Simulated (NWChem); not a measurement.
Property calculation of SiH₄O (charge +1) (part 1 of 2)

The run: property calculation of SiH₄O (Si(OH)H3), charge +1, multiplicity 2. Method and program: Slater/pc-1, UKS (NWChem 7.3.0).

The run did not end well. The geometry is that of the parent species in another charge or spin state. The geometry comes from this level: GFN2-xTB.

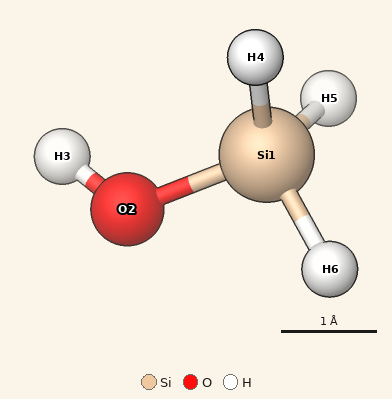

The structure as given in the input (ball-and-stick view, seen at a tilt; atoms are numbered from 1 in the order of the input).

### Input
```
start job
title "H4OSi"
memory total 2200 mb
charge 1
geometry units angstroms noautosym nocenter noautoz
  load job.xyz
end
basis "ao basis" spherical
  * library pc-1
end
dft
  xc slater
  mult 2
  grid medium
  convergence energy 1e-07
  iterations 150
  print low
end
property
  dipole
  octupole
  mulliken
end
task dft property
```

### File job.xyz
```
6
H4OSi
Si    -0.059940    -0.114970    -0.407910
O     -0.059540    -0.091910     1.217130
H      0.327320     0.620940     1.717260
H      1.313150    -0.112770    -0.916850
H     -0.760380     1.058380    -0.933190
H     -0.760600    -1.359670    -0.676430
```

Launched with:
```bash
nwchem job.nw > job.out
```

### What the program printed
```
Northwest Computational Chemistry Package (NWChem) 7.3.0
             --------------------------------------------------------

           Job information
           ---------------

    nwchem branch   = 7.3.0
    use scalapack   = T
    input           = job.nw
    prefix          = job.
    data base       = ./job.db
    status          = startup
    nproc           =        1

           Memory information
           ------------------

    heap     =     72089598 doubles =      550.0 Mbytes
    stack    =     72089595 doubles =      550.0 Mbytes
    global   =    144179200 doubles =     1100.0 Mbytes (distinct from heap & stack)
    total    =    288358393 doubles =     2200.0 Mbytes
    verify   = yes
    hardfail = no

           Directory information
           ---------------------

  0 permanent = .
  0 scratch   = .

                                NWChem Input Module
                                -------------------

                                       H4OSi
                                       -----

 Scaling coordinates for geometry "geometry" by  1.889725989
 (inverse scale =  0.529177249)

                             Geometry "geometry" -> ""
                             -------------------------

 Output coordinates in angstroms (scale by  1.889725989 to convert to a.u.)

  No.       Tag          Charge          X              Y              Z
 ---- ---------------- ---------- -------------- -------------- --------------
    1 Si                  14.0000    -0.05994000    -0.11497000    -0.40791000
    2 O                    8.0000    -0.05954000    -0.09191000     1.21713000
    3 H                    1.0000     0.32732000     0.62094000     1.71726000
    4 H                    1.0000     1.31315000    -0.11277000    -0.91685000
    5 H                    1.0000    -0.76038000     1.05838000    -0.93319000
    6 H                    1.0000    -0.76060000    -1.35967000    -0.67643000

      Atomic Mass
      -----------

      Si                27.976930
      O                 15.994910
      H                  1.007825

 Effective nuclear repulsion energy (a.u.)      65.6694825129

            Nuclear Dipole moment (a.u.)
            ----------------------------
        X                 Y               Z
 ---------------- ---------------- ----------------
    -2.2600933851    -4.0401963691     6.0794185806

            XYZ format geometry
            -------------------
     6
 geometry
 Si                   -0.05994000    -0.11497000    -0.40791000
 O                    -0.05954000    -0.09191000     1.21713000
 H                     0.32732000     0.62094000     1.71726000
 H                     1.31315000    -0.11277000    -0.91685000
 H                    -0.76038000     1.05838000    -0.93319000
 H                    -0.76060000    -1.35967000    -0.67643000

 ==============================================================================
                                internuclear distances
 ------------------------------------------------------------------------------
       center one      |      center two      | atomic units |  angstroms
 ------------------------------------------------------------------------------
    2 O                |   1 Si               |     3.07119  |     1.62520
    3 H                |   2 O                |     1.80065  |     0.95286
    4 H                |   1 Si               |     2.76727  |     1.46438
    5 H                |   1 Si               |     2.76655  |     1.46400
    6 H                |   1 Si               |     2.74648  |     1.45338
 ------------------------------------------------------------------------------
                         number of included internuclear distances:          5
 ==============================================================================

 ==============================================================================
                                 internuclear angles
 ------------------------------------------------------------------------------
        center 1       |       center 2       |       center 3       |  degrees
 ------------------------------------------------------------------------------
    2 O                |   1 Si               |   4 H                |   110.32
    2 O                |   1 Si               |   5 H                |   110.33
    2 O                |   1 Si               |   6 H                |   101.36
    4 H                |   1 Si               |   5 H                |   108.83
    4 H                |   1 Si               |   6 H                |   112.90
    5 H                |   1 Si               |   6 H                |   112.92
    1 Si               |   2 O                |   3 H                |   122.38
 ------------------------------------------------------------------------------
                            number of included internuclear angles:          7
 ==============================================================================

 Summary of "ao basis" -> "" (spherical)
 ------------------------------------------------------------------------------
       Tag                 Description            Shells   Functions and Types
 ---------------- ------------------------------  ------  ---------------------
 *                            pc-1                    on all atoms

                              NWChem Property Module
                              ----------------------

                                       H4OSi

  itol2e modified to match energy
  convergence criterion.

                                 NWChem DFT Module
                                 -----------------

                                       H4OSi

 **** WARNING Zero Coefficient **** on atom "              Si"
 angular momentum value: 0  standard basis set name: "pc-1"
 input line that generated warning:
   257:       0.412630E+05           0.609480E-03           0.000000E+00           0.000000E+00

 **** WARNING Zero Coefficient **** on atom "              Si"
 angular momentum value: 0  standard basis set name: "pc-1"
 input line that generated warning:
   257:       0.412630E+05           0.609480E-03           0.000000E+00           0.000000E+00

 **** WARNING Zero Coefficient **** on atom "              Si"
 angular momentum value: 0  standard basis set name: "pc-1"
 input line that generated warning:
   258:       0.618960E+04           0.470400E-02          -0.224590E-04           0.000000E+00

 **** WARNING Zero Coefficient **** on atom "              Si"
 angular momentum value: 0  standard basis set name: "pc-1"
 input line that generated warning:
   265:       0.149330E+01           0.000000E+00           0.638240E+00          -0.213820E+00

 **** WARNING Zero Coefficient **** on atom "              Si"
 angular momentum value: 0  standard basis set name: "pc-1"
 input line that generated warning:
   266:       0.271740E+00           0.000000E+00           0.000000E+00           0.612630E+00

 **** WARNING Zero Coefficient **** on atom "              Si"
 angular momentum value: 0  standard basis set name: "pc-1"
 input line that generated warning:
   266:       0.271740E+00           0.000000E+00           0.000000E+00           0.612630E+00

 **** WARNING Zero Coefficient **** on atom "              Si"
 angular momentum value: 1  standard basis set name: "pc-1"
 input line that generated warning:
   270:       0.310730E+03           0.411980E-02           0.000000E+00

 **** WARNING Zero Coefficient **** on atom "              Si"
 angular momentum value: 1  standard basis set name: "pc-1"
 input line that generated warning:
   276:       0.292810E+00           0.000000E+00           0.535710E+00

 **** WARNING Zero Coefficient **** on atom "               O"
 angular momentum value: 0  standard basis set name: "pc-1"
 input line that generated warning:
   125:       0.230670E+04           0.539400E-02           0.000000E+00

 **** WARNING Zero Coefficient **** on atom "               O"
 angular momentum value: 0  standard basis set name: "pc-1"
 input line that generated warning:
   130:       0.106690E+01           0.000000E+00           0.533200E+00

                      Basis "ao basis" -> "ao basis" (spherical)
                      -----
  [basis functions not shown]

 Summary of "ao basis" -> "ao basis" (spherical)
 ------------------------------------------------------------------------------
       Tag                 Description            Shells   Functions and Types
 ---------------- ------------------------------  ------  ---------------------
 Si                           pc-1                   8       18   4s3p1d
 O                            pc-1                   6       14   3s2p1d
 H                            pc-1                   3        5   2s1p

  Caching 1-el integrals
   Time after variat. SCF:      0.4
   Time prior to 1st pass:      0.4

           Memory utilization after 1st SCF pass:
           Heap Space remaining (MW):       37.04            37044486
          Stack Space remaining (MW):       72.09            72088948

   convergence    iter        energy       DeltaE   RMS-Dens  Diis-err    time
 ---------------- ----- ----------------- --------- --------- ---------  ------
 d= 0,ls=0.0,diis     1   -362.9456480511 -4.29D+02  5.30D-02  7.21D-01     1.2
                                                     3.90D-02  7.21D-01
 d= 0,ls=0.0,diis     2   -360.9714311495  1.97D+00  5.01D-02  4.87D+00     2.2
                                                     3.78D-02  3.47D+00
 d= 0,ls=0.5,diis     3   -363.0931821607 -2.12D+00  3.55D-03  1.50D-01     3.0
                                                     2.90D-03  1.26D-01
 d= 0,ls=0.5,diis     4   -363.1649934264 -7.18D-02  1.72D-03  1.90D-02     4.1
                                                     1.57D-03  1.94D-02
 d= 0,ls=0.5,diis     5   -363.1802726311 -1.53D-02  6.59D-04  1.98D-03     5.1
                                                     9.71D-04  4.68D-03
  Resetting Diis
 d= 0,ls=0.5,diis     6   -363.1847457272 -4.47D-03  3.31D-04  1.90D-04     6.1
                                                     7.12D-04  1.82D-03
 d= 0,ls=0.5,diis     7   -363.1870611849 -2.32D-03  1.65D-04  2.61D-05     6.8
                                                     6.90D-04  1.08D-03
 d= 0,ls=0.5,diis     8   -363.1886328465 -1.57D-03  1.76D-04  4.73D-04     7.6
                                                     5.28D-04  6.46D-04
 d= 0,ls=0.5,diis     9   -363.1896288875 -9.96D-04  3.62D-04  4.70D-04     8.4
                                                     3.70D-04  3.84D-04
 d= 0,ls=0.5,diis    10   -363.1903131235 -6.84D-04  4.33D-04  1.11D-04     9.5
                                                     2.92D-04  2.33D-04
 d= 0,ls=0.5,diis    11   -363.1906150670 -3.02D-04  2.60D-04  1.36D-04    10.5
                                                     2.17D-04  4.18D-04
 d= 0,ls=0.5,diis    12   -363.1907686846 -1.54D-04  2.32D-04  3.09D-04    11.3
                                                     1.67D-04  5.38D-04
 d= 0,ls=0.5,diis    13   -363.1908166994 -4.80D-05  1.38D-04  5.71D-04    12.1
                                                     1.36D-04  6.86D-04
 d= 0,ls=0.5,diis    14   -363.1909066530 -9.00D-05  8.91D-05  6.16D-04    12.9
                                                     1.13D-04  6.78D-04
 d= 0,ls=0.5,diis    15   -363.1910045497 -9.79D-05  5.42D-05  5.76D-04    13.7
                                                     9.69D-05  6.16D-04
 d= 0,ls=0.5,diis    16   -363.1910990742 -9.45D-05  3.72D-05  5.04D-04    14.5
                                                     8.29D-05  5.33D-04
 d= 0,ls=0.5,diis    17   -363.1911795512 -8.05D-05  2.01D-05  4.32D-04    15.2
                                                     7.78D-05  4.56D-04
 d= 0,ls=0.5,diis    18   -363.1912728643 -9.33D-05  2.04D-05  3.11D-04    16.0
                                                     7.34D-05  3.44D-04
 d= 0,ls=0.5,diis    19   -363.1913519804 -7.91D-05  1.07D-05  2.14D-04    16.9
                                                     6.57D-05  2.48D-04
 d= 0,ls=0.5,diis    20   -363.1914081121 -5.61D-05  9.16D-06  1.56D-04    17.6
                                                     5.96D-05  1.82D-04
 d= 0,ls=0.5,diis    21   -363.1914477413 -3.96D-05  1.07D-05  1.24D-04    18.4
                                                     5.10D-05  1.41D-04
 d= 0,ls=0.5,diis    22   -363.1914748922 -2.72D-05  9.27D-06  1.03D-04    19.2
                                                     4.65D-05  1.14D-04
 d= 0,ls=0.5,diis    23   -363.1914976267 -2.27D-05  7.25D-06  8.41D-05    20.0
                                                     4.35D-05  9.20D-05
 d= 0,ls=0.5,diis    24   -363.1915173232 -1.97D-05  7.30D-06  6.62D-05    20.8
                                                     4.12D-05  7.20D-05
 d= 0,ls=0.5,diis    25   -363.1915335172 -1.62D-05  9.78D-06  5.25D-05    21.6
                                                     3.90D-05  5.70D-05
 d= 0,ls=0.5,diis    26   -363.1915475492 -1.40D-05  6.45D-06  3.96D-05    22.8
                                                     3.66D-05  4.36D-05
 d= 0,ls=0.5,diis    27   -363.1915576072 -1.01D-05  5.90D-06  3.29D-05    23.6
                                                     3.51D-05  3.61D-05
 d= 0,ls=0.5,diis    28   -363.1915661861 -8.58D-06  5.44D-06  2.75D-05    24.4
                                                     3.47D-05  3.03D-05
 d= 0,ls=0.5,diis    29   -363.1915739639 -7.78D-06  9.55D-06  2.27D-05    25.1
                                                     3.37D-05  2.51D-05
 d= 0,ls=0.5,diis    30   -363.1915808316 -6.87D-06  3.24D-05  1.88D-05    25.8
                                                     4.33D-05  2.08D-05
```

The NWChem run behind this (6 atoms in its input) was stopped at its time limit after 1.9 min of wall time on one thread of AMD EPYC 7R43 (Zen 3). The host was shared with other jobs, which can slow a run.
